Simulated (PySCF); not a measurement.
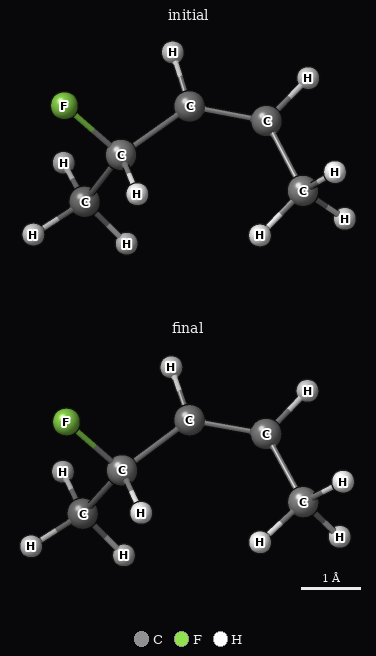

The structure of C5H9F before (top) and after (bottom) a relaxation, at one scale.

The picture is a ball-and-stick view, seen at a tilt.

The start comes from MMFF94s.

The calculation used PBE0-D3(BJ)/def2-SVP geometry optimisation, gas phase (PySCF 2.14.0, density-fitted response routines). 

**Describe what moved and what it gained.**

An H atom moves most after the best rigid fit: 0.23 Å. By element the largest moves are H 0.23 Å, F 0.10 Å, C 0.05 Å. Some distances before and after: C–F 1.365 → 1.387 Å, C–H 1.094 → 1.102 Å, C–C 1.343 → 1.337 Å, C–C 1.501 → 1.496 Å. After 5 geometry steps the energy has fallen by 0.040 eV. The largest force component goes from 0.78 to 0.021 eV/Å. The run took roughly 30 core-seconds on a shared host.
